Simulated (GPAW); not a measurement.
# Polarising 1T-SrBr2 monolayer with a field along the normal

The dipole of the cell at several fields, atoms fixed. What does the strongest field give, and what length does the slope stand for?

Set-up. GPAW 26.7.0, plane waves (400 eV), PAW setups, PBE, 9×9 mesh, a dipole layer in the vacuum; geometry relaxed without an applied field with GPAW. The cell's area is 18.49 Å², and e/ε0 = 180.95 V Å.

Results, with one row withheld:

| field (V/Å) | dipole (e Å) |
| --- | --- |
| −0.2 | −0.0823 |
| −0.1 | −0.0412 |
| −0.05 | −0.0206 |
| 0.05 | 0.0206 |
| 0.1 | 0.0412 |
| 0.2 | 0.0823 |
| 0.3 | ? |

Q: What is the dipole at 0.3 V/Å?

A: A line through the 6 points has the slope α = 0.412 e Å per V/Å and the intercept p₀ = 0.0000 e Å (r.m.s. residual 2.8e−05). At 0.3 V/Å it gives p = 0.0000 + 0.412 × 0.3 = 0.1235 e Å; the run gives 0.1235 e Å, so the response stays linear to 0.0 % of the induced part. Dividing by ε0 and the area: α/(ε0 A) = 0.412 × 180.95 / 18.49 = 4.03 Å, against 3.11 Å between the outer nuclei. For a gapped layer this length is t(1 − 1/ε), so it fixes ε only once a thickness t is chosen.

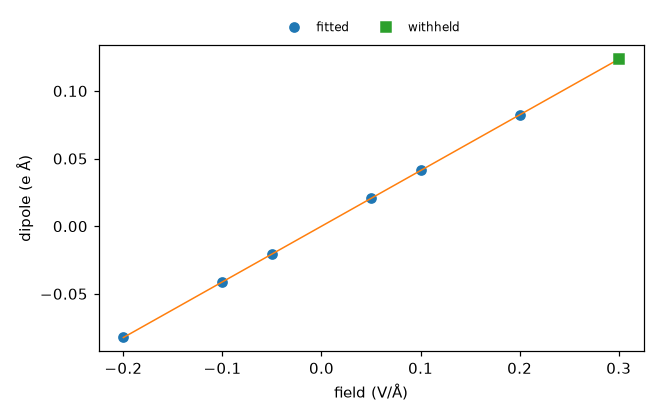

The line and the withheld run.

**Limits.** This is the electronic response alone; ions that move would add to it in polar layers. No run was spin-polarised, so magnetic states weren't tested.

Measured cost of this study's runs, whether or not they are used above (GPAW, PBE, SrBr2, 3 atoms, k-mesh 9×9), all on 1 thread of Intel Xeon Platinum 8559C (Emerald Rapids), shared host:

| run | cutoff | runs | wall time |
| --- | --- | --- | --- |
| relaxation | 600 eV | 1 | 2.6 min |
| whole script | 400 eV | 8 | 14 to 37 s each |
